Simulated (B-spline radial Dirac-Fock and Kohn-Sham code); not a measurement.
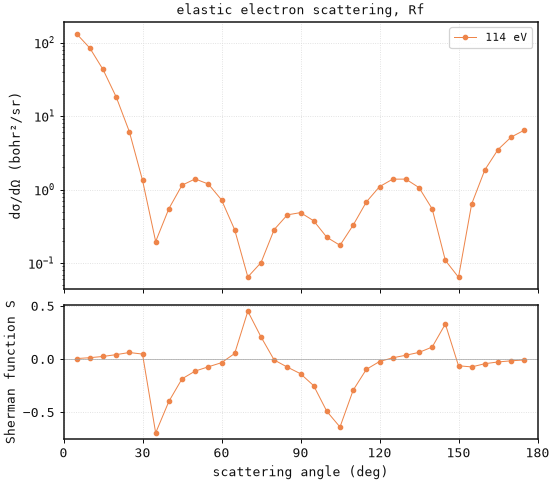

Fig. 1. Differential cross section for elastic electron scattering and the Sherman function against angle at 114 eV, computed at the marked angles. It refers to neutral Rf. The calculation used Dirac partial waves in the static Dirac–Fock field with Furness–McCarthy exchange, no polarisation or absorption (a radial B-spline solver).

Summarise the result.

At 114 eV the cross section is 131 bohr²/sr at 5°, 0.49 at 90° and 6.4 at 175°, with minima near 35°, 70°, 105° and 150°; among the marked angles the Sherman function is largest in size at 35° (−0.69), though it can peak far more sharply between them at a deep minimum; the integral is 34.4 bohr². The model is rough under about 200 eV.
